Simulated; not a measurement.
**Single-point calculation, with input and output: LaRhSi₃**

The run: single-point calculation of LaRhSi₃ (I4mm, 5 atoms in the cell). Method and program: DFT, PBE, norm-conserving pseudopotentials, the program's default files, scalar-relativistic, no spin polarisation.

It belongs to a series of runs on one base structure; here: product, norm-conserving files. Figures and captions count atoms from 1; the log counts them from 0 in places.

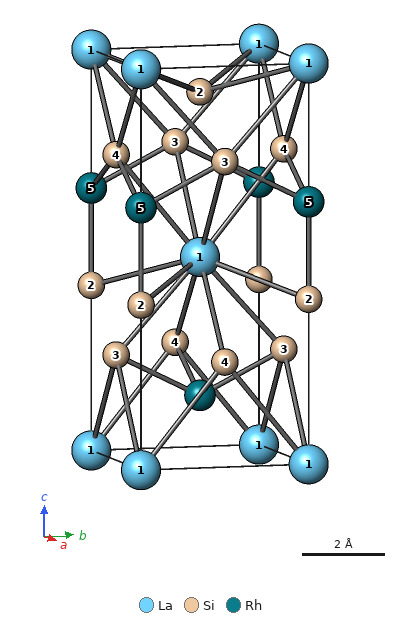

Figure 1. The structure as given in the input (ball-and-stick view of the cell 2 times as large as that of the calculation, set on its symmetry axes, seen slightly off an axis; atoms are numbered from 1 in the order of the input).

**Input file**
```yaml
crystal:
  lattice:
    - [-2.1420645426, 2.1420645426, 4.9448457581]
    - [2.1420645426, -2.1420645426, 4.9448457581]
    - [2.1420645426, 2.1420645426, -4.9448457581]
  atoms:
    - { symbol: La, position: [0.9996501888, 0.9996501888, 0.0] }
    - { symbol: Si, position: [0.4116243799, 0.4116243799, 0.0] }
    - { symbol: Si, position: [0.2621795439, 0.7621795439, 0.5] }
    - { symbol: Si, position: [0.7621795439, 0.2621795439, 0.5] }
    - { symbol: Rh, position: [0.6543653334, 0.6543653334, 0.0] }
kpoints:
  mp_grid: { grid: [11, 11, 11] }
scf:
  occupations: { method: fermi_dirac, width: 0.05 }
hamiltonian:
  xc: pbe
  pseudopotentials: { kind: nc }
output:
  forces: true
  stress: true
  eigenvalues: true
```

Hardware: 2 threads of Arm Neoverse V1, 24 GiB of memory available, shared host.

Launch command:
```bash
dft run input.yaml --threads 2 --pin off --max-ram 5120MiB --backend cpu --events-out ev --progress --plain --runs-dir out
```

**Log**
```
Engine: dft, aarch64-unknown-linux-gnu
Pseudopotentials: kind: nc
Pseudopotential: La, nc, valence charge 11, recommended cutoff 1496.626244 eV (normal), La.nc.paw
Pseudopotential: Si, nc, valence charge 4, recommended cutoff 489.804952 eV (normal), Si.nc.paw
Pseudopotential: Rh, nc, valence charge 17, recommended cutoff 1197.300995 eV (normal), Rh.nc.paw
Functional definition: PBE
  parameter kappa = 0.804
  parameter beta = 0.06672455060314922
  exchange = pbe_x(kappa = kappa, mu = beta*pi^2/3)
  correlation = pbe_c(beta = beta)
Crystal: 5 atoms, lattice volume = 90.757 Å³
Basis set: ecut = 1496.626244 eV, 11955 PW (Γ), exchange–correlation on 150×150×150 points (8 copies of the dense FFT grid, shifted against one another)
Bands: 25, of which v1, the nominal top of the filled ones, is band 20 counted from 1 (19 counted from 0)
Symmetry: 8 space group operations
Space group: I4mm (ITA 107), of the structure as read, at distance tolerance 4.5e-5 Å
k-points: 126 of 1331 (time reversal used)
Non-local potential: La, projectors of the file, l = 0: 2, l = 1: 2, l = 2: 2, l = 3: 2
Non-local potential: Si, projectors of the file, l = 0: 2, l = 1: 2, l = 2: 2
Non-local potential: Rh, projectors of the file, l = 0: 2, l = 1: 2, l = 2: 2
Initial density: superposition of atomic densities (chi_scale 0.1, normalization cell, long waves kept (reshape's long-wave potential 0.00 eV rms))
Initial wavefunctions: pseudopotential atomic-orbital guess
Functional: x = pbe(κ = 0.804, μ = 0.2195149727645171), c = pbe(β = 0.06672455060314922)
SCF iter   1: F=—  HF=-4504.133818 eV  |F-HF|=—  |Δ(HF+E_count)|=         —  Δρ=2.98e-1  dr2=1.59e2  ethr=3.10e-3  ⟨swp⟩=20.0  Hψ=85637  notcnv=0  defer=16
automatic band count: the SCF goes on with 30 bands, as 25 were too few: the levels above may hold too much charge
preconditioner: auto → Kerker (q_TF=auto, 2.380 Å⁻¹)  [metal: Δε(μ)=0.002 eV  Ē_g=7.343 eV  σ=0.050 eV  W_gap=0.01  n_scr=14 (ndim 8)  ℏωp=21.3 eV  f_vac=0.000  D(μ)=14.81/eV (n_scr^D=244)]
SCF iter   2: F=—  HF=-4503.230021 eV  |F-HF|=—  |Δ(HF+E_count)|=   9.04e-1  Δρ=1.73e-1  dr2=3.58e1  ethr=3.10e-3  ⟨swp⟩=9.6  Hψ=18814  notcnv=0  defer=31
SCF iter   3: F=—  HF=-4496.521600 eV  |F-HF|=—  |Δ(HF+E_count)|=    6.71e0  Δρ=6.53e-2  dr2=5.34e0  ethr=3.10e-3  ⟨swp⟩=5.1  Hψ=10441  notcnv=0  defer=522
SCF iter   4: F=—  HF=-4495.517331 eV  |F-HF|=—  |Δ(HF+E_count)|=    1.00e0  Δρ=3.55e-2  dr2=1.46e0  ethr=3.10e-3  ⟨swp⟩=4.8  Hψ=8327  notcnv=0  defer=514
SCF iter   5: F=—  HF=-4495.007989 eV  |F-HF|=—  |Δ(HF+E_count)|=   5.09e-1  Δρ=8.22e-3  dr2=9.33e-2  ethr=3.10e-3  ⟨swp⟩=7.6  Hψ=15358  notcnv=0  defer=291
SCF iter   6: F=—  HF=-4494.993866 eV  |F-HF|=—  |Δ(HF+E_count)|=   1.41e-2  Δρ=2.35e-3  dr2=4.45e-3  ethr=2.33e-4  ⟨swp⟩=3.8  Hψ=6745  notcnv=0  defer=282
SCF iter   7: F=—  HF=-4494.993194 eV  |F-HF|=—  |Δ(HF+E_count)|=   6.72e-4  Δρ=9.33e-4  dr2=8.07e-4  ethr=1.11e-5  ⟨swp⟩=2.8  Hψ=5944  notcnv=0  defer=268
SCF iter   8: F=—  HF=-4494.992958 eV  |F-HF|=—  |Δ(HF+E_count)|=   2.36e-4  Δρ=2.57e-4  dr2=1.29e-4  ethr=2.02e-6  ⟨swp⟩=2.1  Hψ=5569  notcnv=0  defer=266
SCF iter   9: F=—  HF=-4494.992940 eV  |F-HF|=—  |Δ(HF+E_count)|=   1.80e-5  Δρ=9.80e-5  dr2=1.89e-5  ethr=3.22e-7  ⟨swp⟩=1.6  Hψ=4383  notcnv=0  defer=266
SCF iter  10: F=—  HF=-4494.993038 eV  |F-HF|=—  |Δ(HF+E_count)|=   9.78e-5  Δρ=1.48e-5  dr2=2.24e-7  ethr=4.73e-8  ⟨swp⟩=2.1  Hψ=5634  notcnv=0  defer=266
SCF iter  11: F=-4494.993038 eV  HF=-4494.993038 eV  |F-HF|=1.04e-8  |Δ(HF+E_count)|=   2.63e-8  Δρ=2.65e-6  dr2=1.17e-8  ethr=2.50e-10  ⟨swp⟩=18.7  Hψ=30049  notcnv=0
SCF 1 converged in 11 iterations: F = -4494.993038 eV  dr2 = 1.17e-8
```

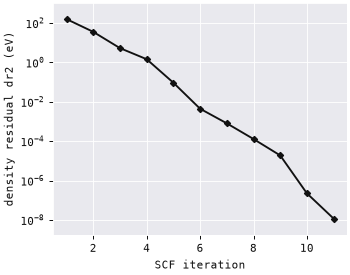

Figure 2. Convergence of the self-consistent field: density residual dr2 against the SCF iteration. The residual falls at every step.

```
SCF converged after 11 iterations
Free energy (F): -4494.993038 eV
Harris-Foulkes:  -4494.993038 eV  (|F-HF|=1.04e-8)
Internal energy: -4494.977088 eV  (E = F + TS)
E sigma→0 (E₀):  -4494.985063 eV
Entropy (-TS):   -0.015950 eV (-3.190 meV/atom)
Fermi energy:    12.949287 eV
--- Per-component energies (eV) ---
  E_band       = -182.245465
  E_kinetic    = 1421.070965
  E_local      = -3642.008658  (includes V_loc(G=0)·N_el)
  E_nonlocal   = 472.708102
  E_hartree    = 1149.778208
  E_xc         = -872.742906
  E_vxc        = -733.574221  (∫ρ·V_xc dr)
  E_ewald      = -3023.782799
  E_smearing   = -0.015950  (= −TS)
  E_closure    = 0.000000  (closes the sum)
  Σ components = -4494.993038   (vs F -4494.993038, Δ=0.00e0)
--- Forces (eV/Å), atoms counted from 1 ---
  atom   1  La     0.00000000     0.00000000     0.00086900
  atom   2  Si    -0.00000000    -0.00000000    -0.01321230
  atom   3  Si    -0.00000000    -0.00000000     0.01128957
  atom   4  Si     0.00000000     0.00000000     0.01128957
  atom   5  Rh     0.00000000    -0.00000000    -0.01024144
  max |Σ_I F_I| component: 5.61e-6 eV/Å
--- Stress (GPa, compression-positive) ---
        0.045953      -0.000000      -0.000000
       -0.000000       0.045953       0.000000
       -0.000000       0.000000       0.043817
  P = ⅓ Tr σ = 0.0452 GPa (0.452 kbar)
--- Band table (eV; the first three rows and the last of 126) ---
  k-point 0: bands = ["-65.7140", "-33.6490", "-33.6490", "-33.6256", "-19.3896", "-3.3538", "-3.1063", "-3.1063", "1.4561", "6.5224", "6.6463", "8.0379", "8.0379", "9.4419", "9.7198", "10.0265", "10.4239", "11.2522", "11.2522", "13.1943", "13.1943", "14.1265", "14.3303", "15.0475", "15.1476", "15.1476", "15.3946", "15.4905", "15.8428", "15.8428"]
  k-point 1: bands = ["-65.7140", "-33.6492", "-33.6492", "-33.6256", "-19.3870", "-3.3475", "-3.1447", "-3.1292", "1.6135", "6.3173", "6.5143", "7.8839", "8.1919", "9.6398", "9.9537", "10.0352", "10.3101", "11.3577", "11.4585", "12.3643", "12.9218", "14.2579", "14.6067", "15.1124", "15.1219", "15.1428", "15.4104", "15.5089", "15.6080", "15.9573"]
  k-point 2: bands = ["-65.7140", "-33.6496", "-33.6496", "-33.6254", "-19.3798", "-3.3346", "-3.2291", "-3.1901", "2.0432", "5.7232", "6.3958", "7.8034", "8.4838", "9.5842", "9.8294", "10.1934", "10.5008", "11.1189", "11.6351", "11.9843", "12.7694", "14.4457", "14.9592", "15.0617", "15.0914", "15.1680", "15.4290", "15.5305", "15.5620", "16.2426"]
  k-point 125: bands = ["-65.7140", "-33.6492", "-33.6490", "-33.6256", "-19.3862", "-3.5148", "-3.1449", "-3.1097", "2.3787", "5.3595", "6.2597", "8.3833", "8.4894", "8.6829", "10.0217", "10.2110", "10.4806", "10.9599", "12.8853", "13.6141", "13.8350", "14.4042", "14.5238", "14.8580", "15.0042", "15.1770", "15.1867", "15.2750", "15.5217", "15.5298"]
```

**Summary**

| quantity | value |
| --- | --- |
| outcome | converged |
| space group (tolerance 0.01 Å) | I4mm (107) |
| electrons treated | 40 |
| free energy | −4494.9930 eV |
| Fermi energy | 12.949 eV |
| pressure | 0.05 GPa |
| largest force (length of the vector) | 0.013 eV/Å |
| wall time | 3.3 min (CPU time 6.7 min) |
| peak memory | 1.6 GiB |
